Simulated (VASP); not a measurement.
**Geometry relaxation of InSb (part 1 of 3)**

System: InSb (2 atoms in the cell).
Method: Kohn-Sham DFT of a periodic cell, r2SCAN, VASP PAW PBE potentials, recommended, no spin polarisation (VASP 6.6.1).

The structure was built on a prototype by a generator; it need not be a known phase.

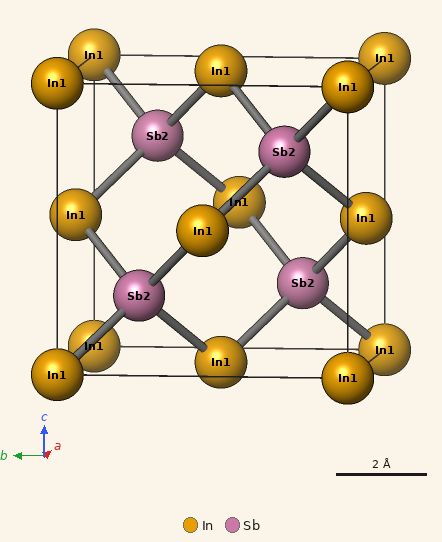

*The starting structure (ball-and-stick view of the cell 4 times as large as that of the calculation, set on its symmetry axes, seen at an oblique angle; atoms are numbered from 1 in the order of the input).*

Near neighbours in the crystal (not all of them lie inside the picture): In has 4 Sb at 2.83 Å; Sb has 4 In at 2.83 Å.

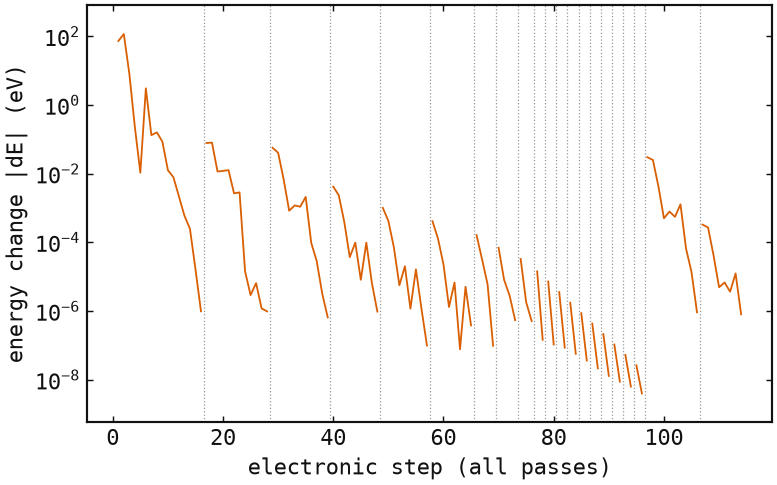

*Convergence of the self-consistent field: energy change |dE| against the electronic step. Each stretch between dotted lines is the SCF of one geometry step of a relaxation.*

The 21 ionic steps take 2 to 16 electronic steps each. The density is held fixed in the first few steps, and dE rises again when its update begins.

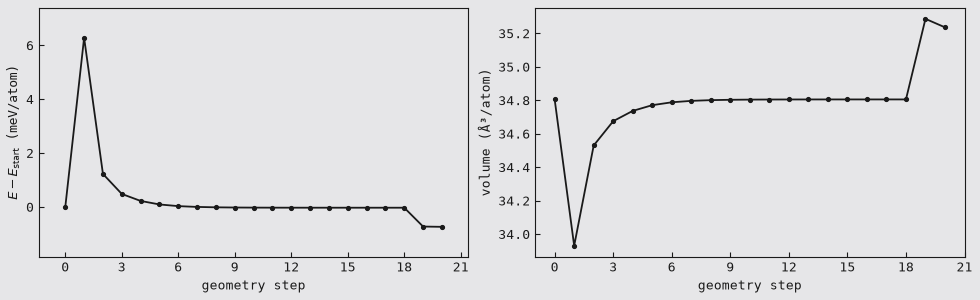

*Progress of the relaxation, step by step (steps are counted from 0).*

No atom moves by more than 0.005 Å relative to the cell. The volume changes by +1.2 %, with a = b = c 6.530 → 6.557 Å (+0.4 %). Distances before and after: In1–Sb2 2.828 → 2.839 Å. The space group stays F-43m (No. 216). The energy falls by 0.7 meV per atom in 20 geometry steps. All forces vanish by symmetry, so only the cell relaxes. (Atoms are counted from 1 in the order of the input.)

The input and output of the run follow.

INCAR
```
SYSTEM = InSb
PREC = Accurate ; ENCUT = 600
EDIFF = 1E-6 ; ISMEAR = 0
SIGMA = 0.02 ; LREAL = .FALSE.
LASPH = .TRUE. ; NELM = 120
ALGO = Normal ; ISIF = 3
LWAVE = .FALSE. ; LCHARG = .FALSE.
METAGGA = R2SCAN ; LMIXTAU = .TRUE.
IBRION = 2 ; NSW = 60
EDIFFG = -0.005
```

KPOINTS
```
regular mesh
0
G
  10 10 10
  0 0 0
```

POSCAR
```
InSb
1.0
    0.0000000000      3.2650000000      3.2650000000
    3.2650000000      0.0000000000      3.2650000000
    3.2650000000      3.2650000000      0.0000000000
In Sb
1 1
Direct
    0.0000000000      0.0000000000      0.0000000000
    0.2500000000      0.2500000000      0.2500000000
```

Command:
```bash
cat potpaw_PBE.64/In_d/POTCAR potpaw_PBE.64/Sb/POTCAR > POTCAR
mpirun -np 1 vasp_std > vasp.out
```

OSZICAR
```
N       E                     dE             d eps       ncg     rms          rms(c)
DAV:   1     0.728576788962E+02    0.72858E+02   -0.89522E+03  1222   0.156E+03
DAV:   2    -0.434313751563E+02   -0.11629E+03   -0.11361E+03  1292   0.332E+02
DAV:   3    -0.516226138880E+02   -0.81912E+01   -0.80984E+01  1562   0.934E+01
DAV:   4    -0.518526888422E+02   -0.23007E+00   -0.22995E+00  1529   0.181E+01
DAV:   5    -0.518633187557E+02   -0.10630E-01   -0.10630E-01  1762   0.303E+00    0.525E+00
DAV:   6    -0.488024822199E+02    0.30608E+01   -0.17096E+00  1472   0.289E+01    0.282E+00
DAV:   7    -0.486702851720E+02    0.13220E+00   -0.51957E-01  1272   0.107E+01    0.142E+00
DAV:   8    -0.488293129775E+02   -0.15903E+00   -0.38408E-01  1252   0.702E+00    0.972E-01
DAV:   9    -0.487440816156E+02    0.85231E-01   -0.41479E-02  1312   0.288E+00    0.646E-01
DAV:  10    -0.487566681209E+02   -0.12587E-01   -0.94151E-03  1297   0.115E+00    0.104E+00
DAV:  11    -0.487645507987E+02   -0.78827E-02   -0.34063E-02  1258   0.171E+00    0.347E-01
DAV:  12    -0.487667157291E+02   -0.21649E-02   -0.60578E-03  1437   0.552E-01    0.253E-01
DAV:  13    -0.487673110532E+02   -0.59532E-03   -0.39881E-04  1252   0.185E-01    0.298E-01
DAV:  14    -0.487670632884E+02    0.24776E-03   -0.11594E-04  1287   0.826E-02    0.323E-01
DAV:  15    -0.487670798280E+02   -0.16540E-04   -0.38874E-06  1893   0.165E-02    0.330E-01
DAV:  16    -0.487670788476E+02    0.98038E-06   -0.47746E-06  1244   0.213E-02
   1 F= -.48767079E+02 E0= -.48767079E+02  d E =-.487671E+02
       N       E                     dE             d eps       ncg     rms          rms(c)
DAV:   1    -0.488451650243E+02   -0.78085E-01   -0.24833E+00  1507   0.315E+01    0.208E+00
DAV:   2    -0.487652151101E+02    0.79950E-01   -0.19401E-01  1512   0.105E+01    0.121E+00
DAV:   3    -0.487536939533E+02    0.11521E-01   -0.32504E-02  1472   0.393E+00    0.787E-01
DAV:   4    -0.487416554544E+02    0.12038E-01   -0.28866E-02  1232   0.193E+00    0.178E-01
DAV:   5    -0.487542895249E+02   -0.12634E-01   -0.17591E-02  1222   0.160E+00    0.835E-02
DAV:   6    -0.487516275019E+02    0.26620E-02   -0.48439E-03  1222   0.808E-01    0.738E-02
DAV:   7    -0.487544873208E+02   -0.28598E-02   -0.22882E-03  1222   0.521E-01    0.558E-02
DAV:   8    -0.487545016246E+02   -0.14304E-04   -0.79660E-05  1437   0.937E-02    0.246E-02
DAV:   9    -0.487545045357E+02   -0.29110E-05   -0.41828E-05  1237   0.758E-02    0.124E-02
DAV:  10    -0.487545110246E+02   -0.64889E-05   -0.11182E-05  1222   0.389E-02    0.568E-03
DAV:  11    -0.487545122126E+02   -0.11880E-05   -0.53003E-07   961   0.748E-03    0.350E-03
DAV:  12    -0.487545131870E+02   -0.97441E-06   -0.83305E-07   741   0.165E-02
   2 F= -.48754513E+02 E0= -.48754513E+02  d E =0.125657E-01
       N       E                     dE             d eps       ncg     rms          rms(c)
DAV:   1    -0.488111772993E+02   -0.56665E-01   -0.12825E+00  1517   0.239E+01    0.144E+00
DAV:   2    -0.487706547052E+02    0.40523E-01   -0.89009E-02  1522   0.687E+00    0.502E-01
DAV:   3    -0.487638389042E+02    0.68158E-02   -0.18346E-02  1487   0.297E+00    0.242E-01
DAV:   4    -0.487646719016E+02   -0.83300E-03   -0.24143E-03  1222   0.503E-01    0.251E-01
DAV:   5    -0.487634828170E+02    0.11891E-02   -0.15779E-03  1222   0.455E-01    0.150E-01
DAV:   6    -0.487623918641E+02    0.10910E-02   -0.62908E-03  1222   0.918E-01    0.650E-02
DAV:   7    -0.487644961491E+02   -0.21043E-02   -0.11331E-03  1222   0.358E-01    0.334E-02
DAV:   8    -0.487645930782E+02   -0.96929E-04   -0.12346E-04  1272   0.128E-01    0.358E-02
DAV:   9    -0.487646213764E+02   -0.28298E-04   -0.46082E-05  1272   0.881E-02    0.236E-02
DAV:  10    -0.487646245791E+02   -0.32027E-05   -0.17139E-06  1131   0.176E-02    0.115E-02
DAV:  11    -0.487646239284E+02    0.65068E-06   -0.29654E-07   691   0.619E-03
   3 F= -.48764624E+02 E0= -.48764624E+02  d E =0.245492E-02
       N       E                     dE             d eps       ncg     rms          rms(c)
DAV:   1    -0.487688125680E+02   -0.41880E-02   -0.72913E-02  1517   0.560E+00    0.350E-01
DAV:   2    -0.487664636367E+02    0.23489E-02   -0.52704E-03  1517   0.168E+00    0.119E-01
DAV:   3    -0.487660721186E+02    0.39152E-03   -0.10078E-03  1487   0.694E-01    0.593E-02
DAV:   4    -0.487661091334E+02   -0.37015E-04   -0.17139E-04  1222   0.136E-01    0.566E-02
DAV:   5    -0.487660108815E+02    0.98252E-04   -0.15857E-04  1222   0.142E-01    0.258E-02
DAV:   6    -0.487660027758E+02    0.81057E-05   -0.39131E-04  1222   0.230E-01    0.127E-02
DAV:   7    -0.487661011177E+02   -0.98342E-04   -0.50824E-05  1222   0.743E-02    0.664E-03
DAV:   8    -0.487661078112E+02   -0.66935E-05   -0.10132E-05  1222   0.373E-02    0.183E-03
DAV:   9    -0.487661087740E+02   -0.96278E-06   -0.16977E-06  1178   0.171E-02
   4 F= -.48766109E+02 E0= -.48766109E+02  d E =0.970074E-03
       N       E                     dE             d eps       ncg     rms          rms(c)
DAV:   1    -0.487671126816E+02   -0.10049E-02   -0.12965E-02  1527   0.235E+00    0.149E-01
DAV:   2    -0.487666945266E+02    0.41816E-03   -0.94469E-04  1522   0.714E-01    0.502E-02
DAV:   3    -0.487666233779E+02    0.71149E-04   -0.17810E-04  1492   0.291E-01    0.251E-02
DAV:   4    -0.487666289744E+02   -0.55964E-05   -0.31765E-05  1222   0.590E-02    0.237E-02
DAV:   5    -0.487666088578E+02    0.20117E-04   -0.30983E-05  1222   0.630E-02    0.106E-02
DAV:   6    -0.487666100271E+02   -0.11693E-05   -0.69945E-05  1222   0.974E-02    0.527E-03
DAV:   7    -0.487666263115E+02   -0.16284E-04   -0.83070E-06  1222   0.297E-02    0.281E-03
DAV:   8    -0.487666274920E+02   -0.11805E-05   -0.16320E-06   910   0.155E-02    0.789E-04
DAV:   9    -0.487666275907E+02   -0.98770E-07   -0.36395E-07   666   0.953E-03
   5 F= -.48766628E+02 E0= -.48766628E+02  d E =0.451257E-03
       N       E                     dE             d eps       ncg     rms          rms(c)
DAV:   1    -0.487670408373E+02   -0.41335E-03   -0.40407E-03  1527   0.131E+00    0.828E-02
DAV:   2    -0.487669118117E+02    0.12903E-03   -0.29370E-04  1522   0.398E-01    0.280E-02
DAV:   3    -0.487668892370E+02    0.22575E-04   -0.55362E-05  1497   0.162E-01    0.141E-02
DAV:   4    -0.487668905473E+02   -0.13103E-05   -0.94426E-06  1222   0.320E-02    0.133E-02
DAV:   5    -0.487668838047E+02    0.67426E-05   -0.93030E-06  1222   0.343E-02    0.593E-03
DAV:   6    -0.487668838812E+02   -0.76483E-07   -0.21982E-05  1222   0.543E-02    0.300E-03
DAV:   7    -0.487668889705E+02   -0.50894E-05   -0.26573E-06  1214   0.168E-02    0.157E-03
DAV:   8    -0.487668893516E+02   -0.38103E-06   -0.49193E-07   751   0.853E-03
   6 F= -.48766889E+02 E0= -.48766889E+02  d E =0.189496E-03
       N       E                     dE             d eps       ncg     rms          rms(c)
DAV:   1    -0.487670512933E+02   -0.16232E-03   -0.99996E-04  1527   0.651E-01    0.415E-02
DAV:   2    -0.487670194500E+02    0.31843E-04   -0.73615E-05  1527   0.199E-01    0.140E-02
DAV:   3    -0.487670134627E+02    0.59873E-05   -0.13757E-05  1487   0.809E-02    0.698E-03
DAV:   4    -0.487670135595E+02   -0.96876E-07   -0.24214E-06  1214   0.163E-02
   7 F= -.48767014E+02 E0= -.48767014E+02  d E =0.652881E-04
       N       E                     dE             d eps       ncg     rms          rms(c)
DAV:   1    -0.487670828722E+02   -0.69409E-04   -0.26647E-04  1517   0.335E-01    0.203E-02
DAV:   2    -0.487670748168E+02    0.80554E-05   -0.24294E-05  1457   0.111E-01    0.683E-03
DAV:   3    -0.487670720105E+02    0.28063E-05   -0.50723E-06  1347   0.383E-02    0.357E-03
DAV:   4    -0.487670725514E+02   -0.54090E-06   -0.39430E-06  1222   0.225E-02
   8 F= -.48767073E+02 E0= -.48767072E+02  d E =0.629619E-05
       N       E                     dE             d eps       ncg     rms          rms(c)
DAV:   1    -0.487671048477E+02   -0.32837E-04   -0.66504E-05  1472   0.168E-01    0.949E-03
DAV:   2    -0.487671030399E+02    0.18078E-05   -0.46918E-06   987   0.513E-02    0.325E-03
DAV:   3    -0.487671025307E+02    0.50919E-06   -0.85148E-07   621   0.203E-02
   9 F= -.48767103E+02 E0= -.48767102E+02  d E =-.236831E-04
       N       E                     dE             d eps       ncg     rms          rms(c)
DAV:   1    -0.487671172835E+02   -0.14244E-04   -0.14135E-05  1252   0.782E-02    0.415E-03
DAV:   2    -0.487671171385E+02    0.14507E-06   -0.12632E-06   696   0.217E-02
  10 F= -.48767117E+02 E0= -.48767117E+02  d E =-.382909E-04
       N       E                     dE             d eps       ncg     rms          rms(c)
DAV:   1    -0.487671245231E+02   -0.72396E-05   -0.26073E-06   987   0.311E-02    0.239E-03
DAV:   2    -0.487671244173E+02    0.10579E-06   -0.44133E-07   611   0.119E-02
  11 F= -.48767124E+02 E0= -.48767124E+02  d E =-.455698E-04
       N       E                     dE             d eps       ncg     rms          rms(c)
DAV:   1    -0.487671280693E+02   -0.35462E-05   -0.68229E-07   611   0.166E-02    0.129E-03
DAV:   2    -0.487671279836E+02    0.85687E-07   -0.12595E-07   611   0.713E-03
  12 F= -.48767128E+02 E0= -.48767128E+02  d E =-.491360E-04
       N       E                     dE             d eps       ncg     rms          rms(c)
DAV:   1    -0.487671298106E+02   -0.17413E-05   -0.18581E-07   611   0.865E-03    0.705E-04
DAV:   2    -0.487671297538E+02    0.56739E-07   -0.44049E-08   611   0.434E-03
  13 F= -.48767130E+02 E0= -.48767130E+02  d E =-.509062E-04
       N       E                     dE             d eps       ncg     rms          rms(c)
DAV:   1    -0.487671306791E+02   -0.86852E-06   -0.58289E-08   611   0.487E-03    0.448E-04
DAV:   2    -0.487671306431E+02    0.35985E-07   -0.15303E-08   611   0.262E-03
  14 F= -.48767131E+02 E0= -.48767131E+02  d E =-.517955E-04
       N       E                     dE             d eps       ncg     rms          rms(c)
DAV:   1    -0.487671311101E+02   -0.43099E-06   -0.17524E-08   611   0.267E-03    0.315E-04
DAV:   2    -0.487671310886E+02    0.21478E-07   -0.50658E-09   611   0.151E-03
  15 F= -.48767131E+02 E0= -.48767131E+02  d E =-.522410E-04
       N       E                     dE             d eps       ncg     rms          rms(c)
DAV:   1    -0.487671313229E+02   -0.21278E-06   -0.52096E-09   611   0.145E-03    0.216E-04
DAV:   2    -0.487671313100E+02    0.12916E-07   -0.16667E-09   611   0.861E-04
  16 F= -.48767131E+02 E0= -.48767131E+02  d E =-.524624E-04
       N       E                     dE             d eps       ncg     rms          rms(c)
DAV:   1    -0.487671314285E+02   -0.10559E-06   -0.16112E-09   611   0.804E-04    0.138E-04
DAV:   2    -0.487671314197E+02    0.87553E-08   -0.57645E-10   611   0.499E-04
  17 F= -.48767131E+02 E0= -.48767131E+02  d E =-.525721E-04
       N       E                     dE             d eps       ncg     rms          rms(c)
DAV:   1    -0.487671314812E+02   -0.52756E-07   -0.54629E-10   611   0.465E-04    0.827E-05
DAV:   2    -0.487671314749E+02    0.62867E-08   -0.22346E-10   611   0.303E-04
  18 F= -.48767131E+02 E0= -.48767131E+02  d E =-.526273E-04
       N       E                     dE             d eps       ncg     rms          rms(c)
DAV:   1    -0.487671315074E+02   -0.26216E-07   -0.20210E-10   611   0.282E-04    0.495E-05
DAV:   2    -0.487671315035E+02    0.39818E-08   -0.97251E-11   611   0.194E-04
  19 F= -.48767132E+02 E0= -.48767131E+02  d E =-.526559E-04
       N       E                     dE             d eps       ncg     rms          rms(c)
DAV:   1    -0.487972222608E+02   -0.30091E-01   -0.79082E-01  1522   0.185E+01    0.113E+00
DAV:   2    -0.487722396161E+02    0.24983E-01   -0.55349E-02  1522   0.537E+00    0.391E-01
DAV:   3    -0.487680123700E+02    0.42272E-02   -0.11312E-02  1492   0.230E+00    0.187E-01
DAV:   4    -0.487685139004E+02   -0.50153E-03   -0.17462E-03  1227   0.427E-01    0.186E-01
DAV:   5    -0.487677258706E+02    0.78803E-03   -0.12790E-03  1222   0.399E-01    0.989E-02
DAV:   6    -0.487671733190E+02    0.55255E-03   -0.40312E-03  1222   0.726E-01    0.422E-02
DAV:   7    -0.487684489829E+02   -0.12757E-02   -0.68043E-04  1222   0.272E-01    0.208E-02
DAV:   8    -0.487685157536E+02   -0.66771E-04   -0.98474E-05  1242   0.115E-01    0.334E-03
DAV:   9    -0.487685293660E+02   -0.13612E-04   -0.19566E-05  1287   0.587E-02    0.250E-03
DAV:  10    -0.487685302795E+02   -0.91348E-06   -0.41915E-07  1176   0.779E-03
  20 F= -.48768530E+02 E0= -.48768513E+02  d E =-.139878E-02
       N       E                     dE             d eps       ncg     rms          rms(c)
DAV:   1    -0.487688569740E+02   -0.32761E-03   -0.85723E-03  1522   0.189E+00    0.119E-01
DAV:   2    -0.487685849190E+02    0.27206E-03   -0.61609E-04  1517   0.570E-01    0.408E-02
DAV:   3    -0.487685433787E+02    0.41540E-04   -0.12012E-04  1492   0.240E-01    0.210E-02
DAV:   4    -0.487685483046E+02   -0.49260E-05   -0.17637E-05  1222   0.414E-02    0.187E-02
DAV:   5    -0.487685415386E+02    0.67660E-05   -0.14994E-05  1222   0.400E-02    0.687E-03
DAV:   6    -0.487685378811E+02    0.36576E-05   -0.41925E-05  1222   0.706E-02    0.425E-03
DAV:   7    -0.487685502957E+02   -0.12415E-04   -0.67695E-06  1222   0.257E-02    0.234E-03
DAV:   8    -0.487685510965E+02   -0.80076E-06   -0.78307E-07   846   0.104E-02
  21 F= -.48768551E+02 E0= -.48768537E+02  d E =-.141959E-02
```

Parts of OUTCAR
```
SYSTEM = InSb
   PREC = Accurate
   ENCUT = 600
   EDIFF = 1E-6
   ISMEAR = 0
   LREAL = .FALSE.
   LASPH = .TRUE.
   NELM = 120
   ISIF = 3
   METAGGA = R2SCAN
   IBRION = 2
   NSW = 60
   EDIFFG = -0.005

 ion  position               nearest neighbor table
   1  0.000  0.000  0.000-   2 2.83   2 2.83   2 2.83   2 2.83
   2  0.250  0.250  0.250-   1 2.83   1 2.83   1 2.83   1 2.83

  LATTYP: Found a face centered cubic cell.
 ALAT       =     6.5300000000

  Lattice vectors:

 A1 = (   0.0000000000,   3.2650000000,   3.2650000000)
 A2 = (   3.2650000000,   0.0000000000,   3.2650000000)
 A3 = (   3.2650000000,   3.2650000000,   0.0000000000)

Analysis of symmetry for initial positions (statically):
=====================================================================
 Subroutine PRICEL returns:
 Original cell was already a primitive cell.

 Routine SETGRP: Setting up the symmetry group for a
 face centered cubic supercell.

 Subroutine GETGRP returns: Found 24 space group operations
 (whereof 24 operations were pure point group operations)
 out of a pool of 48 trial point group operations.

The static configuration has the point symmetry T_d .

Analysis of symmetry for dynamics (positions and initial velocities):
=====================================================================
 Subroutine PRICEL returns:
 Original cell was already a primitive cell.

 Routine SETGRP: Setting up the symmetry group for a
 face centered cubic supercell.

 Subroutine GETGRP returns: Found 24 space group operations
 (whereof 24 operations were pure point group operations)
 out of a pool of 48 trial point group operations.

The dynamic configuration has the point symmetry T_d .

 Subroutine INISYM returns: Found 24 space group operations
 (whereof 24 operations are pure point group operations),
 and found     1 'primitive' translations

----------------------------------------------------------------------------------------
```

Run time: the r2SCAN cell relaxation behind this (2 atoms in its input) took 28 min on one MPI rank of AMD EPYC 9R14 (Zen 4). The host was shared with other jobs, which can slow a run.
